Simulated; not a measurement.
Molecular dynamics of CH5AlCl2 (part 1 of 4)

The run: molecular dynamics of CH5AlCl2. Method and program: RKS B3LYP-D4/def2-SVP.

It belongs to a series of runs on one base structure; here: dynamics from the highest image of the converged band. Figures and captions count atoms from 1; the log counts them from 0 in places.

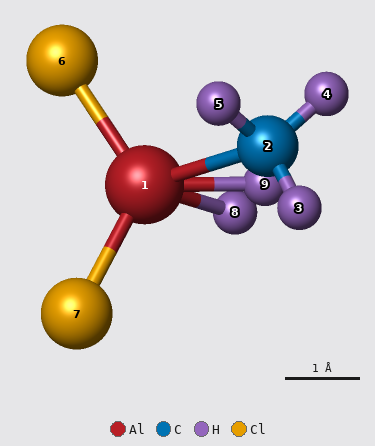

The input geometry (ball-and-stick view, seen at a tilt; atoms are numbered from 1 in the order of the input). Sticks mark near contacts. Bond lengths as drawn: Al–C 2.10 Å, Al–Cl 2.10 Å, Al–H 1.65 to 1.73 Å and C–H 1.10 to 1.11 Å.

### The input
```yaml
crystal:
  periodic: [false, false, false]
  atoms:
    - { symbol: Al, position_ang: [-0.056706, -0.389802, 0.105217] }
    - { symbol: C, position_ang: [-0.044388, -0.068616, 2.178769] }
    - { symbol: H, position_ang: [-1.044716, 0.00065, 2.630935] }
    - { symbol: H, position_ang: [0.662752, -0.512218, 2.89766] }
    - { symbol: H, position_ang: [0.328173, 0.961477, 2.006068] }
    - { symbol: Cl, position_ang: [1.794438, 0.061999, -0.78249] }
    - { symbol: Cl, position_ang: [-1.877454, 0.222608, -0.74563] }
    - { symbol: H, position_ang: [-0.116511, -2.050936, 0.595809] }
    - { symbol: H, position_ang: [-0.073789, -1.368863, 1.429363] }
basis:
  gaussian: { orbitals: def2-SVP }
hamiltonian:
  xc: b3lyp
  dispersion: d4
md:
  timestep: 0.5
  n_steps: 200
  ensemble: nve
  temperature: 300.0
  initial_velocities: maxwell_boltzmann
  seed: 8603
```

Run on 2 threads of Arm Neoverse V1, 24 GiB of memory available, shared host.

Launch command:
```bash
dft run input.yaml --threads 2 --pin off --max-ram 3072MiB --backend cpu --events-out ev --progress --plain --runs-dir out
```

### The program's output
```
Engine: dft, aarch64-unknown-linux-gnu
Functional definition: B3LYP
  parameter a0 = 0.2
  parameter ax = 0.72
  parameter ac = 0.81
  exchange = (1 - a0 - ax)*slater_x + ax*b88_x + a0*exact_x
  correlation = (1 - ac)*vwn_rpa_c + ac*lyp_c
951 factors; integrals over basis functions are off by at most 4.0e-4 eV
mean field evaluation 1: about -32748.3767 eV, gradient 4.6e1 eV
mean field evaluation 2: about -32744.4639 eV, gradient 5.6e1 eV
mean field evaluation 4: about -32753.6137 eV, gradient 1.8e0 eV
mean field evaluation 8: about -32753.6291 eV, gradient 8.6e-2 eV
mean field evaluation 16: about -32753.6291 eV, gradient 2.8e-6 eV
mean field -32753.62912051 eV, -1203.6736689716 hartree, gradient 2.8e-6 eV, S^2 0.000000; 0 other end points of the search recorded, 0 dependent functions left out
the calculation of the forces begins
reference -32753.62936887 eV, -1203.6736780986 hartree; 29, 29 occupied and 64, 64 virtual orbitals, 951 factors
md step     0: t =     0.00 fs  T =   300.0 K  F+E_penalty+E_count = -32753.96007050 eV  E_kin = 0.271446 eV  conserved = -32753.68862450 eV  (26 SCF iters)
these checks for a lower state are left out or cut short: starts, cluster_reference, orbital_swaps, neighbouring_geometries, increment
951 factors; integrals over basis functions are off by at most 4.0e-4 eV
mean field -32753.62508635 eV, -1203.6735207188 hartree, gradient 8.7e-5 eV, S^2 0.000000; 0 other end points of the search recorded, 0 dependent functions left out
the calculation of the forces begins
reference -32753.62533487 eV, -1203.6735298519 hartree; 29, 29 occupied and 64, 64 virtual orbitals, 951 factors
md step     1: t =     0.50 fs  T =   295.4 K  F+E_penalty+E_count = -32753.95583514 eV  E_kin = 0.267256 eV  conserved = -32753.68857940 eV  (26 SCF iters, 3 dispersion substeps)
[... from here on the SCF iterations and repeated set-up lines of each step are left out, up to the last step ...]
md step     2: t =     1.00 fs  T =   283.3 K  F+E_penalty+E_count = -32753.94478295 eV  E_kin = 0.256371 eV  conserved = -32753.68841190 eV  (26 SCF iters, 3 dispersion substeps)
md step     3: t =     1.50 fs  T =   266.8 K  F+E_penalty+E_count = -32753.92959849 eV  E_kin = 0.241431 eV  conserved = -32753.68816770 eV  (26 SCF iters, 3 dispersion substeps)
md step     4: t =     2.00 fs  T =   250.0 K  F+E_penalty+E_count = -32753.91411505 eV  E_kin = 0.226180 eV  conserved = -32753.68793466 eV  (23 SCF iters, 3 dispersion substeps)
md step     5: t =     2.50 fs  T =   236.7 K  F+E_penalty+E_count = -32753.90195563 eV  E_kin = 0.214149 eV  conserved = -32753.68780648 eV  (22 SCF iters, 3 dispersion substeps)
md step     6: t =     3.00 fs  T =   229.1 K  F+E_penalty+E_count = -32753.89511822 eV  E_kin = 0.207288 eV  conserved = -32753.68783031 eV  (22 SCF iters, 3 dispersion substeps)
md step     7: t =     3.50 fs  T =   226.9 K  F+E_penalty+E_count = -32753.89326069 eV  E_kin = 0.205281 eV  conserved = -32753.68797956 eV  (22 SCF iters, 3 dispersion substeps)
md step     8: t =     4.00 fs  T =   227.6 K  F+E_penalty+E_count = -32753.89409246 eV  E_kin = 0.205921 eV  conserved = -32753.68817121 eV  (23 SCF iters, 3 dispersion substeps)
md step     9: t =     4.50 fs  T =   228.0 K  F+E_penalty+E_count = -32753.89462074 eV  E_kin = 0.206306 eV  conserved = -32753.68831492 eV  (25 SCF iters, 3 dispersion substeps)
md step    10: t =     5.00 fs  T =   225.7 K  F+E_penalty+E_count = -32753.89253419 eV  E_kin = 0.204178 eV  conserved = -32753.68835587 eV  (25 SCF iters, 3 dispersion substeps)
md step    11: t =     5.50 fs  T =   219.7 K  F+E_penalty+E_count = -32753.88707455 eV  E_kin = 0.198785 eV  conserved = -32753.68828905 eV  (25 SCF iters, 3 dispersion substeps)
md step    12: t =     6.00 fs  T =   211.1 K  F+E_penalty+E_count = -32753.87916199 eV  E_kin = 0.191016 eV  conserved = -32753.68814623 eV  (25 SCF iters, 3 dispersion substeps)
md step    13: t =     6.50 fs  T =   202.2 K  F+E_penalty+E_count = -32753.87093879 eV  E_kin = 0.182964 eV  conserved = -32753.68797472 eV  (25 SCF iters, 3 dispersion substeps)
md step    14: t =     7.00 fs  T =   195.9 K  F+E_penalty+E_count = -32753.86504727 eV  E_kin = 0.177227 eV  conserved = -32753.68782037 eV  (25 SCF iters, 3 dispersion substeps)
md step    15: t =     7.50 fs  T =   194.7 K  F+E_penalty+E_count = -32753.86391292 eV  E_kin = 0.176195 eV  conserved = -32753.68771841 eV  (25 SCF iters, 3 dispersion substeps)
md step    16: t =     8.00 fs  T =   200.6 K  F+E_penalty+E_count = -32753.86918976 eV  E_kin = 0.181498 eV  conserved = -32753.68769170 eV  (25 SCF iters, 3 dispersion substeps)
md step    17: t =     8.50 fs  T =   214.0 K  F+E_penalty+E_count = -32753.88142285 eV  E_kin = 0.193672 eV  conserved = -32753.68775092 eV  (26 SCF iters, 3 dispersion substeps)
md step    18: t =     9.00 fs  T =   234.3 K  F+E_penalty+E_count = -32753.89991415 eV  E_kin = 0.212019 eV  conserved = -32753.68789474 eV  (25 SCF iters, 3 dispersion substeps)
md step    19: t =     9.50 fs  T =   259.3 K  F+E_penalty+E_count = -32753.92274495 eV  E_kin = 0.234638 eV  conserved = -32753.68810650 eV  (26 SCF iters, 3 dispersion substeps)
md step    20: t =    10.00 fs  T =   285.9 K  F+E_penalty+E_count = -32753.94702500 eV  E_kin = 0.258679 eV  conserved = -32753.68834587 eV  (26 SCF iters, 3 dispersion substeps)
md step    21: t =    10.50 fs  T =   310.6 K  F+E_penalty+E_count = -32753.96957961 eV  E_kin = 0.281038 eV  conserved = -32753.68854133 eV  (28 SCF iters, 3 dispersion substeps)
md step    22: t =    11.00 fs  T =   331.0 K  F+E_penalty+E_count = -32753.98812577 eV  E_kin = 0.299529 eV  conserved = -32753.68859719 eV  (28 SCF iters, 3 dispersion substeps)
md step    23: t =    11.50 fs  T =   347.3 K  F+E_penalty+E_count = -32754.00269189 eV  E_kin = 0.314259 eV  conserved = -32753.68843302 eV  (28 SCF iters, 3 dispersion substeps)
md step    24: t =    12.00 fs  T =   363.2 K  F+E_penalty+E_count = -32754.01666313 eV  E_kin = 0.328604 eV  conserved = -32753.68805886 eV  (27 SCF iters, 3 dispersion substeps)
md step    25: t =    12.50 fs  T =   385.5 K  F+E_penalty+E_count = -32754.03639986 eV  E_kin = 0.348767 eV  conserved = -32753.68763274 eV  (27 SCF iters, 3 dispersion substeps)
md step    26: t =    13.00 fs  T =   421.4 K  F+E_penalty+E_count = -32754.06872345 eV  E_kin = 0.381321 eV  conserved = -32753.68740231 eV  (28 SCF iters, 3 dispersion substeps)
md step    27: t =    13.50 fs  T =   474.9 K  F+E_penalty+E_count = -32754.11723763 eV  E_kin = 0.429713 eV  conserved = -32753.68752510 eV  (27 SCF iters, 3 dispersion substeps)
md step    28: t =    14.00 fs  T =   543.9 K  F+E_penalty+E_count = -32754.18005740 eV  E_kin = 0.492118 eV  conserved = -32753.68793958 eV  (28 SCF iters, 3 dispersion substeps)
md step    29: t =    14.50 fs  T =   621.5 K  F+E_penalty+E_count = -32754.25075224 eV  E_kin = 0.562325 eV  conserved = -32753.68842680 eV  (27 SCF iters, 3 dispersion substeps)
md step    30: t =    15.00 fs  T =   699.4 K  F+E_penalty+E_count = -32754.32164476 eV  E_kin = 0.632868 eV  conserved = -32753.68877647 eV  (27 SCF iters, 3 dispersion substeps)
md step    31: t =    15.50 fs  T =   771.6 K  F+E_penalty+E_count = -32754.38708472 eV  E_kin = 0.698196 eV  conserved = -32753.68888889 eV  (28 SCF iters, 3 dispersion substeps)
md step    32: t =    16.00 fs  T =   835.9 K  F+E_penalty+E_count = -32754.44510789 eV  E_kin = 0.756329 eV  conserved = -32753.68877844 eV  (28 SCF iters, 3 dispersion substeps)
md step    33: t =    16.50 fs  T =   893.8 K  F+E_penalty+E_count = -32754.49729534 eV  E_kin = 0.808760 eV  conserved = -32753.68853563 eV  (28 SCF iters, 3 dispersion substeps)
md step    34: t =    17.00 fs  T =   949.4 K  F+E_penalty+E_count = -32754.54733796 eV  E_kin = 0.859054 eV  conserved = -32753.68828373 eV  (27 SCF iters, 3 dispersion substeps)
md step    35: t =    17.50 fs  T =  1006.7 K  F+E_penalty+E_count = -32754.59905263 eV  E_kin = 0.910912 eV  conserved = -32753.68814109 eV  (28 SCF iters, 3 dispersion substeps)
md step    36: t =    18.00 fs  T =  1068.1 K  F+E_penalty+E_count = -32754.65463228 eV  E_kin = 0.966432 eV  conserved = -32753.68820015 eV  (26 SCF iters, 3 dispersion substeps)
md step    37: t =    18.50 fs  T =  1132.7 K  F+E_penalty+E_count = -32754.71338047 eV  E_kin = 1.024882 eV  conserved = -32753.68849871 eV  (26 SCF iters, 3 dispersion substeps)
md step    38: t =    19.00 fs  T =  1196.1 K  F+E_penalty+E_count = -32754.77116368 eV  E_kin = 1.082215 eV  conserved = -32753.68894874 eV  (27 SCF iters, 3 dispersion substeps)
md step    39: t =    19.50 fs  T =  1251.7 K  F+E_penalty+E_count = -32754.82180793 eV  E_kin = 1.132522 eV  conserved = -32753.68928595 eV  (26 SCF iters, 3 dispersion substeps)
md step    40: t =    20.00 fs  T =  1295.3 K  F+E_penalty+E_count = -32754.86119148 eV  E_kin = 1.172016 eV  conserved = -32753.68917567 eV  (27 SCF iters, 3 dispersion substeps)
md step    41: t =    20.50 fs  T =  1330.0 K  F+E_penalty+E_count = -32754.89201018 eV  E_kin = 1.203455 eV  conserved = -32753.68855477 eV  (27 SCF iters, 3 dispersion substeps)
md step    42: t =    21.00 fs  T =  1366.2 K  F+E_penalty+E_count = -32754.92409394 eV  E_kin = 1.236160 eV  conserved = -32753.68793383 eV  (27 SCF iters, 3 dispersion substeps)
md step    43: t =    21.50 fs  T =  1413.0 K  F+E_penalty+E_count = -32754.96654786 eV  E_kin = 1.278512 eV  conserved = -32753.68803561 eV  (28 SCF iters, 3 dispersion substeps)
md step    44: t =    22.00 fs  T =  1468.3 K  F+E_penalty+E_count = -32755.01748683 eV  E_kin = 1.328580 eV  conserved = -32753.68890718 eV  (27 SCF iters, 3 dispersion substeps)
md step    45: t =    22.50 fs  T =  1518.2 K  F+E_penalty+E_count = -32755.06352340 eV  E_kin = 1.373718 eV  conserved = -32753.68980562 eV  (27 SCF iters, 3 dispersion substeps)
md step    46: t =    23.00 fs  T =  1547.7 K  F+E_penalty+E_count = -32755.09049138 eV  E_kin = 1.400432 eV  conserved = -32753.69005892 eV  (27 SCF iters, 3 dispersion substeps)
md step    47: t =    23.50 fs  T =  1551.7 K  F+E_penalty+E_count = -32755.09365686 eV  E_kin = 1.404045 eV  conserved = -32753.68961221 eV  (27 SCF iters, 3 dispersion substeps)
md step    48: t =    24.00 fs  T =  1536.5 K  F+E_penalty+E_count = -32755.07913255 eV  E_kin = 1.390298 eV  conserved = -32753.68883495 eV  (27 SCF iters, 3 dispersion substeps)
md step    49: t =    24.50 fs  T =  1514.4 K  F+E_penalty+E_count = -32755.05844035 eV  E_kin = 1.370298 eV  conserved = -32753.68814268 eV  (27 SCF iters, 3 dispersion substeps)
md step    50: t =    25.00 fs  T =  1496.5 K  F+E_penalty+E_count = -32755.04180668 eV  E_kin = 1.354027 eV  conserved = -32753.68777948 eV  (27 SCF iters, 3 dispersion substeps)
md step    51: t =    25.50 fs  T =  1488.3 K  F+E_penalty+E_count = -32755.03441547 eV  E_kin = 1.346610 eV  conserved = -32753.68780528 eV  (27 SCF iters, 3 dispersion substeps)
md step    52: t =    26.00 fs  T =  1489.5 K  F+E_penalty+E_count = -32755.03591877 eV  E_kin = 1.347726 eV  conserved = -32753.68819301 eV  (27 SCF iters, 3 dispersion substeps)
md step    53: t =    26.50 fs  T =  1494.2 K  F+E_penalty+E_count = -32755.04078450 eV  E_kin = 1.351943 eV  conserved = -32753.68884173 eV  (27 SCF iters, 3 dispersion substeps)
md step    54: t =    27.00 fs  T =  1491.9 K  F+E_penalty+E_count = -32755.03937895 eV  E_kin = 1.349880 eV  conserved = -32753.68949915 eV  (27 SCF iters, 3 dispersion substeps)
md step    55: t =    27.50 fs  T =  1472.3 K  F+E_penalty+E_count = -32755.02189482 eV  E_kin = 1.332123 eV  conserved = -32753.68977201 eV  (27 SCF iters, 3 dispersion substeps)
md step    56: t =    28.00 fs  T =  1431.7 K  F+E_penalty+E_count = -32754.98472828 eV  E_kin = 1.295399 eV  conserved = -32753.68932915 eV  (28 SCF iters, 3 dispersion substeps)
md step    57: t =    28.50 fs  T =  1378.2 K  F+E_penalty+E_count = -32754.93529309 eV  E_kin = 1.247010 eV  conserved = -32753.68828275 eV  (27 SCF iters, 3 dispersion substeps)
md step    58: t =    29.00 fs  T =  1328.8 K  F+E_penalty+E_count = -32754.88971270 eV  E_kin = 1.202339 eV  conserved = -32753.68737356 eV  (28 SCF iters, 3 dispersion substeps)
md step    59: t =    29.50 fs  T =  1297.8 K  F+E_penalty+E_count = -32754.86166121 eV  E_kin = 1.174300 eV  conserved = -32753.68736087 eV  (27 SCF iters, 3 dispersion substeps)
md step    60: t =    30.00 fs  T =  1285.8 K  F+E_penalty+E_count = -32754.85151789 eV  E_kin = 1.163391 eV  conserved = -32753.68812703 eV  (27 SCF iters, 3 dispersion substeps)
md step    61: t =    30.50 fs  T =  1281.0 K  F+E_penalty+E_count = -32754.84796486 eV  E_kin = 1.159096 eV  conserved = -32753.68886844 eV  (27 SCF iters, 3 dispersion substeps)
md step    62: t =    31.00 fs  T =  1271.5 K  F+E_penalty+E_count = -32754.83948817 eV  E_kin = 1.150436 eV  conserved = -32753.68905226 eV  (27 SCF iters, 3 dispersion substeps)
md step    63: t =    31.50 fs  T =  1253.2 K  F+E_penalty+E_count = -32754.82265116 eV  E_kin = 1.133897 eV  conserved = -32753.68875416 eV  (27 SCF iters, 3 dispersion substeps)
md step    64: t =    32.00 fs  T =  1230.3 K  F+E_penalty+E_count = -32754.80156211 eV  E_kin = 1.113240 eV  conserved = -32753.68832232 eV  (27 SCF iters, 3 dispersion substeps)
md step    65: t =    32.50 fs  T =  1209.8 K  F+E_penalty+E_count = -32754.78268262 eV  E_kin = 1.094659 eV  conserved = -32753.68802353 eV  (27 SCF iters, 3 dispersion substeps)
md step    66: t =    33.00 fs  T =  1196.4 K  F+E_penalty+E_count = -32754.77048376 eV  E_kin = 1.082550 eV  conserved = -32753.68793417 eV  (27 SCF iters, 3 dispersion substeps)
md step    67: t =    33.50 fs  T =  1191.7 K  F+E_penalty+E_count = -32754.76632864 eV  E_kin = 1.078301 eV  conserved = -32753.68802762 eV  (27 SCF iters, 3 dispersion substeps)
md step    68: t =    34.00 fs  T =  1194.5 K  F+E_penalty+E_count = -32754.76905622 eV  E_kin = 1.080781 eV  conserved = -32753.68827558 eV  (28 SCF iters, 3 dispersion substeps)
md step    69: t =    34.50 fs  T =  1200.9 K  F+E_penalty+E_count = -32754.77517984 eV  E_kin = 1.086559 eV  conserved = -32753.68862131 eV  (27 SCF iters, 3 dispersion substeps)
md step    70: t =    35.00 fs  T =  1205.4 K  F+E_penalty+E_count = -32754.77957634 eV  E_kin = 1.090683 eV  conserved = -32753.68889368 eV  (27 SCF iters, 3 dispersion substeps)
md step    71: t =    35.50 fs  T =  1204.2 K  F+E_penalty+E_count = -32754.77840061 eV  E_kin = 1.089579 eV  conserved = -32753.68882208 eV  (27 SCF iters, 3 dispersion substeps)
md step    72: t =    36.00 fs  T =  1199.2 K  F+E_penalty+E_count = -32754.77332815 eV  E_kin = 1.085068 eV  conserved = -32753.68826014 eV  (27 SCF iters, 3 dispersion substeps)
md step    73: t =    36.50 fs  T =  1199.9 K  F+E_penalty+E_count = -32754.77326882 eV  E_kin = 1.085725 eV  conserved = -32753.68754388 eV  (27 SCF iters, 3 dispersion substeps)
md step    74: t =    37.00 fs  T =  1217.3 K  F+E_penalty+E_count = -32754.78884729 eV  E_kin = 1.101431 eV  conserved = -32753.68741592 eV  (27 SCF iters, 3 dispersion substeps)
md step    75: t =    37.50 fs  T =  1252.7 K  F+E_penalty+E_count = -32754.82167542 eV  E_kin = 1.133498 eV  conserved = -32753.68817696 eV  (28 SCF iters, 3 dispersion substeps)
md step    76: t =    38.00 fs  T =  1294.3 K  F+E_penalty+E_count = -32754.86029209 eV  E_kin = 1.171096 eV  conserved = -32753.68919601 eV  (27 SCF iters, 3 dispersion substeps)
md step    77: t =    38.50 fs  T =  1325.7 K  F+E_penalty+E_count = -32754.88917091 eV  E_kin = 1.199518 eV  conserved = -32753.68965246 eV  (27 SCF iters, 3 dispersion substeps)
md step    78: t =    39.00 fs  T =  1338.9 K  F+E_penalty+E_count = -32754.90080269 eV  E_kin = 1.211459 eV  conserved = -32753.68934351 eV  (27 SCF iters, 3 dispersion substeps)
md step    79: t =    39.50 fs  T =  1338.1 K  F+E_penalty+E_count = -32754.89930782 eV  E_kin = 1.210699 eV  conserved = -32753.68860901 eV  (25 SCF iters, 3 dispersion substeps)
md step    80: t =    40.00 fs  T =  1334.9 K  F+E_penalty+E_count = -32754.89571872 eV  E_kin = 1.207833 eV  conserved = -32753.68788577 eV  (28 SCF iters, 3 dispersion substeps)
md step    81: t =    40.50 fs  T =  1341.4 K  F+E_penalty+E_count = -32754.90115979 eV  E_kin = 1.213709 eV  conserved = -32753.68745058 eV  (28 SCF iters, 3 dispersion substeps)
md step    82: t =    41.00 fs  T =  1364.8 K  F+E_penalty+E_count = -32754.92233757 eV  E_kin = 1.234932 eV  conserved = -32753.68740531 eV  (22 SCF iters, 3 dispersion substeps)
md step    83: t =    41.50 fs  T =  1406.0 K  F+E_penalty+E_count = -32754.95997683 eV  E_kin = 1.272218 eV  conserved = -32753.68775887 eV  (27 SCF iters, 3 dispersion substeps)
md step    84: t =    42.00 fs  T =  1459.1 K  F+E_penalty+E_count = -32755.00865781 eV  E_kin = 1.320218 eV  conserved = -32753.68843956 eV  (27 SCF iters, 3 dispersion substeps)
md step    85: t =    42.50 fs  T =  1512.6 K  F+E_penalty+E_count = -32755.05784598 eV  E_kin = 1.368624 eV  conserved = -32753.68922164 eV  (27 SCF iters, 3 dispersion substeps)
md step    86: t =    43.00 fs  T =  1553.8 K  F+E_penalty+E_count = -32755.09559971 eV  E_kin = 1.405895 eV  conserved = -32753.68970441 eV  (27 SCF iters, 3 dispersion substeps)
md step    87: t =    43.50 fs  T =  1575.4 K  F+E_penalty+E_count = -32755.11495055 eV  E_kin = 1.425453 eV  conserved = -32753.68949766 eV  (27 SCF iters, 3 dispersion substeps)
md step    88: t =    44.00 fs  T =  1581.4 K  F+E_penalty+E_count = -32755.11952220 eV  E_kin = 1.430878 eV  conserved = -32753.68864400 eV  (27 SCF iters, 3 dispersion substeps)
md step    89: t =    44.50 fs  T =  1585.3 K  F+E_penalty+E_count = -32755.12227912 eV  E_kin = 1.434427 eV  conserved = -32753.68785209 eV  (27 SCF iters, 3 dispersion substeps)
md step    90: t =    45.00 fs  T =  1599.3 K  F+E_penalty+E_count = -32755.13492386 eV  E_kin = 1.447045 eV  conserved = -32753.68787846 eV  (27 SCF iters, 3 dispersion substeps)
md step    91: t =    45.50 fs  T =  1623.0 K  F+E_penalty+E_count = -32755.15715177 eV  E_kin = 1.468544 eV  conserved = -32753.68860817 eV  (27 SCF iters, 3 dispersion substeps)
md step    92: t =    46.00 fs  T =  1645.5 K  F+E_penalty+E_count = -32755.17816668 eV  E_kin = 1.488897 eV  conserved = -32753.68926995 eV  (27 SCF iters, 3 dispersion substeps)
md step    93: t =    46.50 fs  T =  1655.9 K  F+E_penalty+E_count = -32755.18765640 eV  E_kin = 1.498265 eV  conserved = -32753.68939119 eV  (27 SCF iters, 3 dispersion substeps)
md step    94: t =    47.00 fs  T =  1651.3 K  F+E_penalty+E_count = -32755.18316302 eV  E_kin = 1.494085 eV  conserved = -32753.68907848 eV  (27 SCF iters, 3 dispersion substeps)
md step    95: t =    47.50 fs  T =  1636.2 K  F+E_penalty+E_count = -32755.16908495 eV  E_kin = 1.480434 eV  conserved = -32753.68865138 eV  (27 SCF iters, 3 dispersion substeps)
md step    96: t =    48.00 fs  T =  1617.6 K  F+E_penalty+E_count = -32755.15193167 eV  E_kin = 1.463595 eV  conserved = -32753.68833699 eV  (27 SCF iters, 3 dispersion substeps)
md step    97: t =    48.50 fs  T =  1600.7 K  F+E_penalty+E_count = -32755.13657372 eV  E_kin = 1.448348 eV  conserved = -32753.68822522 eV  (27 SCF iters, 3 dispersion substeps)
md step    98: t =    49.00 fs  T =  1587.5 K  F+E_penalty+E_count = -32755.12471228 eV  E_kin = 1.436370 eV  conserved = -32753.68834249 eV  (25 SCF iters, 3 dispersion substeps)
md step    99: t =    49.50 fs  T =  1575.8 K  F+E_penalty+E_count = -32755.11449014 eV  E_kin = 1.425809 eV  conserved = -32753.68868162 eV  (27 SCF iters, 3 dispersion substeps)
```
